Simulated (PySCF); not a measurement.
**Geometry relaxation of C$_{2}$H$_{9}$Ge$_{2}$**

The run: geometry relaxation of C$_{2}$H$_{9}$Ge$_{2}$, multiplicity 2, SMILES [CH3][Ge]([CH3])[GeH3]. Method and program: PBE0-D3(BJ)/def2-SVP geometry optimisation, gas phase (PySCF 2.14.0).

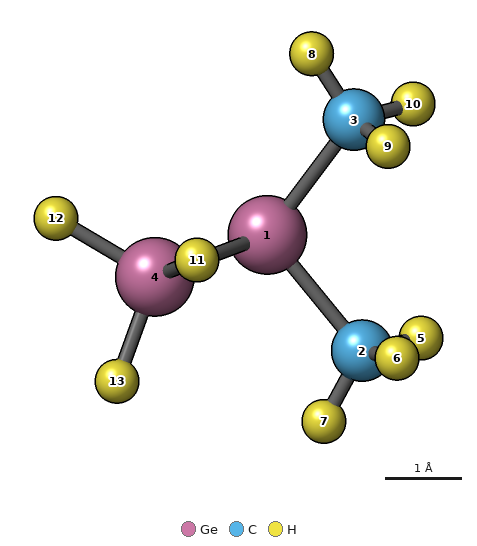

Fig. 1: The input geometry (ball-and-stick view, seen at a tilt; atoms are numbered from 1 in the order of the input). Sticks mark near contacts. Bond lengths as drawn: C–Ge 1.99 to 2.03 Å, C–H 1.06 to 1.09 Å, Ge–Ge 2.53 Å and Ge–H 1.48 to 1.53 Å.

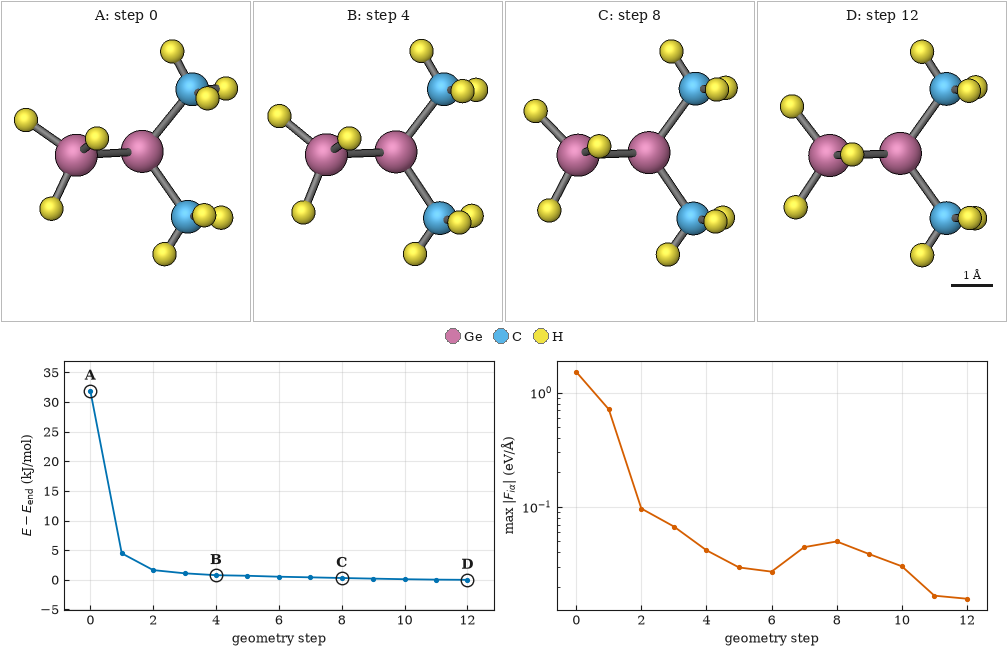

Fig. 2: Frames of the relaxation (ball-and-stick view, seen at a tilt) above the curves, on which the letters mark them (steps are counted from 0).

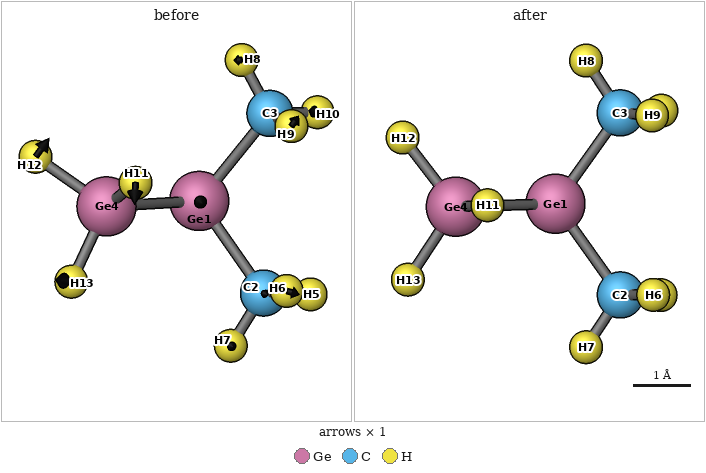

Fig. 3: Before (left) and after (right) the relaxation, at one scale (ball-and-stick view, seen at a tilt). The black arrows give the displacements, at true length. After 12 geometry steps the energy has fallen by 31.9 kJ/mol. The largest force component goes from 1.5 to 0.016 eV/Å. The atom that moves furthest after the best rigid fit is H13 (0.46 Å). By element the largest moves are H 0.46 Å, Ge 0.28 Å, C 0.12 Å. Distances before and after: Ge1–Ge4 2.528 → 2.431 Å, Ge4–H13 1.478 → 1.542 Å, Ge1–C3 2.033 → 1.969 Å, Ge4–H11 1.484 → 1.548 Å. Among the angles that change: C2–Ge1–Ge4 103.5° → 111.8°, H12–Ge4–H13 100.7° → 108.3°, H11–Ge4–H12 102.3° → 107.7°. (Atoms are counted from 1 in the order of the input.)

The input and output of the run follow.

## Input file
```
{"job": {"xc": "PBE0", "basis": "def2-SVP", "d3": "d3bj", "grid": 2, "kind": "geom", "shake": 0.01}, "charge": 0, "multiplicity": 2}
Ge    -0.778983    -0.309307     0.545044
C      0.855826    -1.236061     1.203600
C     -1.005711    -1.017253    -1.346646
Ge    -0.015548     2.079589     0.226223
H      0.699150    -2.310122     1.275464
H      1.657743    -1.049004     0.487820
H      1.182900    -0.857344     2.176695
H     -1.776906    -0.520965    -1.882755
H     -0.053922    -0.829239    -1.847735
H     -1.178912    -2.087055    -1.318599
H      0.794446     2.369062    -0.983653
H     -1.136568     3.114769     0.121947
H      0.766695     2.635559     1.349998
```

The first line tells a small driver script what to run in PySCF; the rest is the geometry in Å.

Command:
```bash
OMP_NUM_THREADS=1 python <driver script> task.json out
```

## What the program printed
```
step   0  E = -4234.40108158  max force = 0.029576
step   1  E = -4234.41153233  max force = 0.013903
step   2  E = -4234.41261154  max force = 0.001880
step   3  E = -4234.41281749  max force = 0.001309
step   4  E = -4234.41293900  max force = 0.000811
step   5  E = -4234.41297654  max force = 0.000574
step   6  E = -4234.41303679  max force = 0.000528
step   7  E = -4234.41307705  max force = 0.000863
step   8  E = -4234.41311984  max force = 0.000969
step   9  E = -4234.41315958  max force = 0.000751
step  10  E = -4234.41319817  max force = 0.000588
step  11  E = -4234.41322445  max force = 0.000324
step  12  E = -4234.41323734  max force = 0.000305
optimisation converged
```

## Trajectory as extended XYZ (Å, eV, eV/Å), 13 frames, from step=0 to step=12
```
13
Properties=species:S:1:pos:R:3:forces:R:3 step=0 energy=-115223.92239
Ge   -0.7790   -0.3093    0.5450    0.8540   0.4283  -1.0929
C     0.8558   -1.2361    1.2036   -0.4491   0.2725   0.2061
C    -1.0057   -1.0172   -1.3466    0.7876   0.0163   1.5209
Ge   -0.0155    2.0796    0.2262   -1.4141  -0.5703   0.2386
H     0.6992   -2.3101    1.2755   -0.0739  -0.4265   0.0398
H     1.6577   -1.0490    0.4878    0.2211   0.0796  -0.3290
H     1.1829   -0.8573    2.1767   -0.0297   0.0606   0.1806
H    -1.7769   -0.5210   -1.8828   -1.0606   0.5877  -0.6158
H    -0.0539   -0.8292   -1.8477    0.3249   0.0594  -0.1176
H    -1.1789   -2.0871   -1.3186   -0.1658  -0.5251  -0.0394
H     0.7944    2.3691   -0.9837    0.6914  -0.1579  -1.0666
H    -1.1366    3.1148    0.1220   -0.4751  -0.0026  -0.0634
H     0.7667    2.6356    1.3500    0.7894   0.1782   1.1386
13
Properties=species:S:1:pos:R:3:forces:R:3 step=1 energy=-115224.20677
Ge   -0.6537   -0.1064    0.4358   -0.0129  -0.7149   0.1808
C     0.7473   -1.1991    1.3000    0.0965   0.1422  -0.0599
C    -1.0214   -1.0073   -1.2692   -0.0669   0.0899  -0.2346
Ge    0.1304    2.1160    0.0685    0.1302   0.6172  -0.0748
H     0.4524   -2.2543    1.3985   -0.0843   0.0443  -0.0159
H     1.6318   -1.1474    0.6405    0.0086  -0.0627   0.0747
H     1.0313   -0.8108    2.2874   -0.0122   0.0101   0.0236
H    -1.8303   -0.5132   -1.8284    0.0228  -0.0364   0.0118
H    -0.0997   -0.9460   -1.8731   -0.0378  -0.0349  -0.0292
H    -1.2763   -2.0695   -1.1366   -0.0130   0.0466   0.0890
H     0.9970    2.2458   -1.2226   -0.1003  -0.0241   0.1907
H    -1.0716    3.0831   -0.0736    0.1230  -0.0407  -0.0248
H     0.9714    2.5927    1.2814   -0.0536  -0.0367  -0.1315
13
Properties=species:S:1:pos:R:3:forces:R:3 step=2 energy=-115224.23614
Ge   -0.6421   -0.1396    0.4309    0.0698  -0.0450  -0.0448
C     0.7627   -1.2106    1.3075    0.0743   0.0832  -0.0429
C    -1.0324   -1.0230   -1.2891    0.0167   0.0967  -0.0570
Ge    0.1326    2.1532    0.0731   -0.0708  -0.0397   0.0352
H     0.4529   -2.2607    1.4084   -0.0433  -0.0012   0.0041
H     1.6607   -1.1735    0.6676    0.0102  -0.0414   0.0368
H     1.0280   -0.8171    2.2986   -0.0292   0.0106  -0.0017
H    -1.8514   -0.5296   -1.8319   -0.0011   0.0048   0.0304
H    -0.1245   -0.9696   -1.9135   -0.0185  -0.0277  -0.0078
H    -1.2909   -2.0815   -1.1418   -0.0120  -0.0038   0.0489
H     1.0051    2.2868   -1.1983    0.0049  -0.0244   0.0128
H    -1.0592    3.1185   -0.0826   -0.0040   0.0004  -0.0139
H     0.9671    2.6303    1.2798    0.0030  -0.0125  -0.0001
13
Properties=species:S:1:pos:R:3:forces:R:3 step=3 energy=-115224.24175
Ge   -0.6293   -0.1469    0.4223    0.0603   0.0279  -0.0399
C     0.7753   -1.2066    1.3083    0.0278   0.0215  -0.0266
C    -1.0347   -1.0171   -1.2987    0.0089   0.0296  -0.0075
Ge    0.1284    2.1486    0.0751   -0.0673  -0.0475   0.0419
H     0.4530   -2.2525    1.4165   -0.0095  -0.0058   0.0132
H     1.6834   -1.1850    0.6832    0.0047  -0.0224   0.0151
H     1.0255   -0.8047    2.2999   -0.0189   0.0091  -0.0007
H    -1.8597   -0.5180   -1.8260   -0.0060   0.0094   0.0169
H    -0.1368   -0.9740   -1.9371   -0.0103  -0.0192  -0.0029
H    -1.3009   -2.0724   -1.1401   -0.0104  -0.0060   0.0055
H     1.0117    2.2774   -1.1867    0.0237  -0.0082  -0.0220
H    -1.0634    3.1105   -0.0937   -0.0080   0.0069  -0.0101
H     0.9558    2.6243    1.2857    0.0050   0.0046   0.0171
13
Properties=species:S:1:pos:R:3:forces:R:3 step=4 energy=-115224.24505
Ge   -0.6093   -0.1526    0.4093    0.0417   0.0287  -0.0244
C     0.7921   -1.2046    1.3079   -0.0262  -0.0254  -0.0028
C    -1.0390   -1.0130   -1.3094   -0.0128  -0.0218   0.0380
Ge    0.1241    2.1456    0.0783   -0.0151  -0.0135   0.0132
H     0.4556   -2.2449    1.4318    0.0122   0.0001   0.0110
H     1.7110   -1.2056    0.6995   -0.0008   0.0015  -0.0065
H     1.0260   -0.7880    2.2974    0.0034   0.0070   0.0008
H    -1.8691   -0.5020   -1.8164   -0.0021   0.0095  -0.0040
H    -0.1546   -0.9872   -1.9664    0.0025  -0.0023  -0.0016
H    -1.3199   -2.0632   -1.1405   -0.0061   0.0006  -0.0185
H     1.0295    2.2725   -1.1695    0.0123   0.0085  -0.0084
H    -1.0701    3.1006   -0.1141   -0.0013  -0.0011  -0.0052
H     0.9324    2.6257    1.3009   -0.0077   0.0083   0.0084
13
Properties=species:S:1:pos:R:3:forces:R:3 step=5 energy=-115224.24607
Ge   -0.5989   -0.1539    0.4032    0.0245   0.0131  -0.0065
C     0.7989   -1.2060    1.3064   -0.0272  -0.0242   0.0076
C    -1.0422   -1.0134   -1.3116   -0.0196  -0.0217   0.0295
Ge    0.1241    2.1463    0.0795    0.0073  -0.0012  -0.0032
H     0.4575   -2.2433    1.4411    0.0100   0.0021   0.0056
H     1.7194   -1.2179    0.7007   -0.0017   0.0059  -0.0102
H     1.0319   -0.7808    2.2927    0.0103   0.0037  -0.0017
H    -1.8714   -0.4943   -1.8121    0.0030   0.0056  -0.0090
H    -0.1630   -0.9977   -1.9756    0.0046   0.0022  -0.0007
H    -1.3332   -2.0607   -1.1406   -0.0035   0.0029  -0.0136
H     1.0454    2.2782   -1.1572    0.0056   0.0108   0.0031
H    -1.0731    3.0939   -0.1299   -0.0034  -0.0038  -0.0050
H     0.9131    2.6332    1.3122   -0.0099   0.0047   0.0040
13
Properties=species:S:1:pos:R:3:forces:R:3 step=6 energy=-115224.24771
Ge   -0.5788   -0.1552    0.3930   -0.0110  -0.0158   0.0271
C     0.8118   -1.2106    1.3022   -0.0069  -0.0071   0.0137
C    -1.0505   -1.0160   -1.3124   -0.0200  -0.0034  -0.0025
Ge    0.1267    2.1492    0.0807    0.0270   0.0162  -0.0241
H     0.4609   -2.2414    1.4608   -0.0005   0.0036  -0.0038
H     1.7297   -1.2447    0.6933   -0.0032   0.0058  -0.0109
H     1.0539   -0.7680    2.2788    0.0140  -0.0023  -0.0053
H    -1.8730   -0.4790   -1.8057    0.0087  -0.0020  -0.0105
H    -0.1790   -1.0222   -1.9869    0.0063   0.0041   0.0028
H    -1.3643   -2.0560   -1.1377    0.0008   0.0035   0.0031
H     1.0874    2.2980   -1.1250   -0.0020   0.0084   0.0175
H    -1.0790    3.0758   -0.1715   -0.0045  -0.0082  -0.0055
H     0.8627    2.6536    1.3392   -0.0085  -0.0029  -0.0014
13
Properties=species:S:1:pos:R:3:forces:R:3 step=7 energy=-115224.24881
Ge   -0.5651   -0.1550    0.3881   -0.0325  -0.0250   0.0444
C     0.8216   -1.2150    1.2970    0.0168   0.0085   0.0048
C    -1.0579   -1.0181   -1.3096   -0.0106   0.0139  -0.0267
Ge    0.1297    2.1524    0.0810    0.0231   0.0194  -0.0265
H     0.4627   -2.2396    1.4753   -0.0079   0.0021  -0.0066
H     1.7321   -1.2673    0.6781   -0.0042   0.0010  -0.0075
H     1.0806   -0.7601    2.2636    0.0098  -0.0053  -0.0046
H    -1.8718   -0.4673   -1.8025    0.0086  -0.0064  -0.0061
H    -0.1900   -1.0432   -1.9885    0.0051   0.0008   0.0062
H    -1.3909   -2.0512   -1.1305    0.0025   0.0021   0.0124
H     1.1287    2.3173   -1.0911   -0.0029   0.0015   0.0189
H    -1.0826    3.0574   -0.2150   -0.0031  -0.0073  -0.0064
H     0.8115    2.6730    1.3630   -0.0045  -0.0052  -0.0023
13
Properties=species:S:1:pos:R:3:forces:R:3 step=8 energy=-115224.24997
Ge   -0.5535   -0.1536    0.3874   -0.0422  -0.0230   0.0498
C     0.8331   -1.2201    1.2884    0.0363   0.0194  -0.0134
C    -1.0667   -1.0192   -1.3028    0.0048   0.0264  -0.0393
Ge    0.1323    2.1568    0.0815    0.0043   0.0142  -0.0161
H     0.4642   -2.2368    1.4888   -0.0111   0.0003  -0.0047
H     1.7293   -1.2936    0.6509   -0.0043  -0.0049  -0.0014
H     1.1198   -0.7543    2.2419    0.0011  -0.0061  -0.0015
H    -1.8682   -0.4546   -1.8005    0.0039  -0.0076   0.0004
H    -0.1998   -1.0672   -1.9819    0.0030  -0.0042   0.0082
H    -1.4212   -2.0437   -1.1166    0.0021  -0.0007   0.0148
H     1.1817    2.3378   -1.0424    0.0011  -0.0080   0.0112
H    -1.0841    3.0339   -0.2766    0.0015  -0.0028  -0.0063
H     0.7417    2.6982    1.3908   -0.0005  -0.0030  -0.0015
13
Properties=species:S:1:pos:R:3:forces:R:3 step=9 energy=-115224.25105
Ge   -0.5487   -0.1515    0.3926   -0.0353  -0.0128   0.0386
C     0.8435   -1.2238    1.2779    0.0380   0.0189  -0.0285
C    -1.0742   -1.0184   -1.2936    0.0164   0.0259  -0.0317
Ge    0.1323    2.1605    0.0831   -0.0143   0.0034  -0.0010
H     0.4662   -2.2336    1.4965   -0.0081  -0.0018   0.0003
H     1.7222   -1.3154    0.6186   -0.0026  -0.0070   0.0038
H     1.1601   -0.7526    2.2190   -0.0056  -0.0037   0.0028
H    -1.8637   -0.4444   -1.7992   -0.0014  -0.0050   0.0048
H    -0.2050   -1.0862   -1.9683    0.0002  -0.0067   0.0066
H    -1.4459   -2.0354   -1.1002    0.0002  -0.0025   0.0087
H     1.2313    2.3480   -0.9902    0.0062  -0.0150   0.0009
H    -1.0806    3.0127   -0.3413    0.0054   0.0035  -0.0048
H     0.6710    2.7236    1.4139    0.0010   0.0027  -0.0004
13
Properties=species:S:1:pos:R:3:forces:R:3 step=10 energy=-115224.25210
Ge   -0.5512   -0.1500    0.4031   -0.0153  -0.0011   0.0153
C     0.8525   -1.2257    1.2668    0.0213   0.0088  -0.0302
C    -1.0799   -1.0153   -1.2836    0.0180   0.0129  -0.0086
Ge    0.1287    2.1623    0.0866   -0.0228  -0.0064   0.0123
H     0.4705   -2.2310    1.4982   -0.0004  -0.0023   0.0047
H     1.7134   -1.3289    0.5861    0.0005  -0.0042   0.0060
H     1.1959   -0.7537    2.1978   -0.0081   0.0003   0.0052
H    -1.8598   -0.4364   -1.7977   -0.0050   0.0001   0.0053
H    -0.2061   -1.0970   -1.9506   -0.0017  -0.0049   0.0018
H    -1.4629   -2.0273   -1.0856   -0.0021  -0.0028  -0.0020
H     1.2723    2.3417   -0.9398    0.0092  -0.0163  -0.0073
H    -1.0721    2.9967   -0.4029    0.0069   0.0077  -0.0022
H     0.6071    2.7481    1.4303   -0.0005   0.0083  -0.0004
13
Properties=species:S:1:pos:R:3:forces:R:3 step=11 energy=-115224.25282
Ge   -0.5580   -0.1508    0.4138    0.0028   0.0045  -0.0049
C     0.8582   -1.2252    1.2592    0.0001  -0.0026  -0.0167
C    -1.0831   -1.0116   -1.2770    0.0088  -0.0025   0.0119
Ge    0.1230    2.1607    0.0907   -0.0153  -0.0092   0.0153
H     0.4778   -2.2300    1.4959    0.0057  -0.0017   0.0048
H     1.7087   -1.3300    0.5658    0.0028   0.0011   0.0040
H     1.2149   -0.7545    2.1859   -0.0056   0.0030   0.0043
H    -1.8590   -0.4310   -1.7950   -0.0045   0.0038   0.0027
H    -0.2053   -1.0970   -1.9381   -0.0018  -0.0002  -0.0027
H    -1.4698   -2.0225   -1.0799   -0.0026  -0.0014  -0.0088
H     1.2949    2.3206   -0.9067    0.0073  -0.0108  -0.0082
H    -1.0623    2.9895   -0.4433    0.0048   0.0069  -0.0006
H     0.5684    2.7653    1.4374   -0.0025   0.0090  -0.0011
13
Properties=species:S:1:pos:R:3:forces:R:3 step=12 energy=-115224.25317
Ge   -0.5631   -0.1536    0.4198    0.0080   0.0031  -0.0092
C     0.8617   -1.2237    1.2565   -0.0099  -0.0076  -0.0017
C    -1.0854   -1.0089   -1.2748   -0.0009  -0.0094   0.0157
Ge    0.1188    2.1571    0.0939   -0.0021  -0.0056   0.0076
H     0.4865   -2.2304    1.4941    0.0067  -0.0003   0.0014
H     1.7099   -1.3244    0.5598    0.0026   0.0045   0.0015
H     1.2195   -0.7530    2.1828   -0.0021   0.0029   0.0014
H    -1.8612   -0.4269   -1.7913   -0.0017   0.0040   0.0003
H    -0.2066   -1.0920   -1.9347   -0.0011   0.0032  -0.0038
H    -1.4722   -2.0208   -1.0822   -0.0010   0.0003  -0.0077
H     1.3043    2.2990   -0.8908    0.0028  -0.0032  -0.0037
H    -1.0548    2.9869   -0.4635    0.0015   0.0031  -0.0006
H     0.5511    2.7742    1.4393   -0.0028   0.0051  -0.0011
```

## Key numbers

```json
{"quantity": "outcome", "value": "converged"}
{"quantity": "total energy", "value": "−4234.413237 hartree"}
{"quantity": "⟨S²⟩", "value": "0.752"}
{"quantity": "dipole moment", "value": "1.19 D"}
{"quantity": "point group", "value": "C1"}
{"quantity": "hardware", "value": "1 CPU thread, shared host"}
{"quantity": "wall time", "value": "4.4 min"}
{"quantity": "peak memory", "value": "0.73 GiB"}
```

Hardware used: one thread of Arm Neoverse V2. The machine was shared with other jobs.
